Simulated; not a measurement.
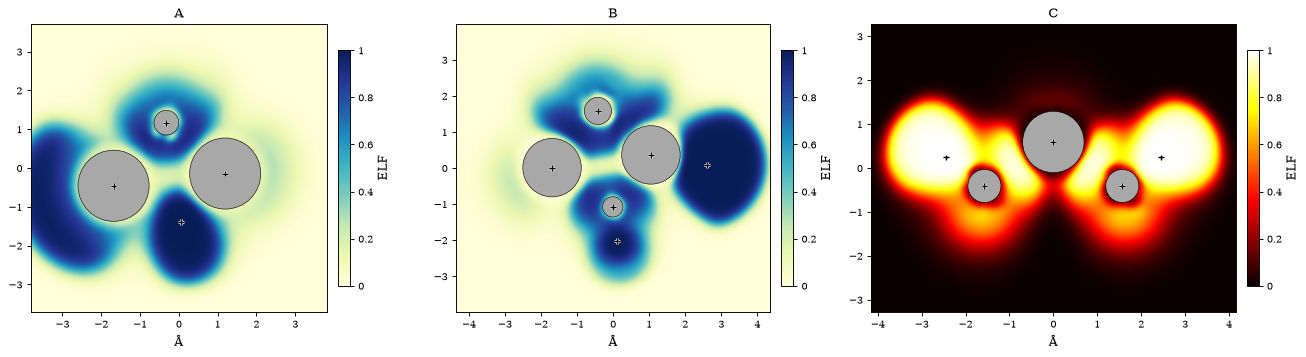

The electron localisation function of 3 systems, each on a plane through atoms (crosses mark nuclei in the plane; grey discs cover the cores).

Theory: isolated molecule in a Gaussian basis; Kohn-Sham density functional theory, functional PBE0.

System 1: CH$_{6}$Al$_{2}$O, the plane of atoms Al2, C1 and Al3. Geometry: PBE0-D3(BJ)/def2-SVP.

```xyz
10

C     0.5166   -0.6030    1.5467
Al    0.5004   -0.9392   -0.4471
Al    0.6056    1.2737    1.2067
O     0.5945    1.0591   -0.5695
H    -0.3913   -0.9313    2.0813
H     1.8615   -1.4551   -1.1160
H     0.6778    2.7658    1.7319
H    -0.9029   -1.3262   -1.1159
H     1.3890   -1.0159    2.0815
H     0.6216    1.6341   -1.3395
```

System 2: C$_{2}$H$_{6}$F$_{2}$Si, the plane of atoms Si5, C2 and H10. Geometry: B3LYP/6-31G*.

| atom | x (Å) | y (Å) | z (Å) |
| --- | --- | --- | --- |
| C | -0.6945 | 0.7884 | -0.3931 |
| C | 0.7783 | -1.5328 | 1.1253 |
| F | 0.0134 | 0.9062 | 2.3480 |
| F | -1.8755 | -0.7195 | 1.6951 |
| Si | -0.4517 | -0.1360 | 1.2060 |
| H | -1.4285 | 1.5929 | -0.2742 |
| H | -1.0536 | 0.1193 | -1.1835 |
| H | 0.2452 | 1.2381 | -0.7339 |
| H | 1.7706 | -1.1668 | 0.8375 |
| H | 0.8721 | -2.0303 | 2.0968 |
| H | 0.4710 | -2.2855 | 0.3901 |

System 3: Ga$_{2}$H$_{5}$N, the plane of atoms N3, Ga2 and H8. Geometry: PBE0-D3(BJ)/def2-SVP.

```xyz
8

Ga   -0.2746    1.1178   -2.8954
Ga   -1.3371    1.9758   -0.3432
N     0.4698    1.3280   -0.9212
H     1.2334    1.9974   -0.8240
H     0.7881    0.4589   -0.4922
H    -1.2422    3.5085   -0.0248
H    -2.0073    0.8682    0.5420
H    -1.8688    1.7845   -1.9505
```

Match each panel to its system.

Answer. Panel A is system 3, Ga$_{2}$H$_{5}$N: the plane holds Ga, N and H. Ga1···H8 (1.97 Å): the ELF climbs to about 1 towards the hydrogen. Panel B is system 1, CH$_{6}$Al$_{2}$O: the plane holds C, Al, O and H. Al–O (1.79 Å): the ELF peaks at about 0.90 in the valence shell of O, 0.5 Å from its nucleus, and is about 0.50 at the midpoint. Panel C is system 2, C$_{2}$H$_{6}$F$_{2}$Si: the plane holds C, Si and H. C–Si (1.86 Å): the ELF peaks at about 0.95 between the atoms, as expected for a covalent bond.

Time and hardware: 3 timed runs behind this (inputs of 8 to 11 atoms) took 7.2 to 19 s of wall time each, on 1 to 2 threads of Arm Neoverse V1 or Arm Neoverse V2. Launch command of the longest: `dft run input.yaml --threads 1 --pin off --max-ram 2610MiB --events-out events.jsonl --progress --plain --runs-dir runs`. The hosts were shared with other jobs. The program was a development build.
